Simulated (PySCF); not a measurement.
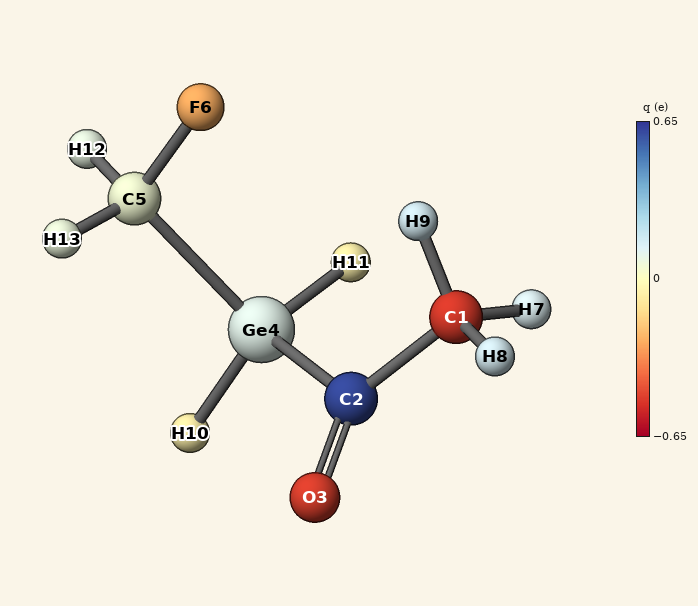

Atoms are coloured by their ESP-fitted charges. Computed geometry: GFN2-xTB optimisation. No frequency run is at hand to confirm it as a minimum. Properties computed with PBE0/pcSseg-1, gas phase (PySCF 2.14.0).

List the ESP-fitted charges.

```json
{"atom": "C1", "value (e)": "−0.49"}
{"atom": "C2", "value (e)": "0.60"}
{"atom": "O3", "value (e)": "−0.48"}
{"atom": "Ge4", "value (e)": "0.10"}
{"atom": "C5", "value (e)": "0.05"}
{"atom": "F6", "value (e)": "−0.25"}
{"atom": "H7", "value (e)": "0.13"}
{"atom": "H8", "value (e)": "0.14"}
{"atom": "H9", "value (e)": "0.15"}
{"atom": "H10", "value (e)": "−0.05"}
{"atom": "H11", "value (e)": "−0.05"}
{"atom": "H12", "value (e)": "0.08"}
{"atom": "H13", "value (e)": "0.07"}
```

The geometry is semi-empirical. Around Ge such bond lengths and angles can be off by a tenth of an ångström or more and by several degrees, and values that hang on the shape move with them.

Cost: the PBE0/pcSseg-1 NMR shielding run behind this (13 atoms in its input) took 20 s (wall time) on one thread (processor not recorded).
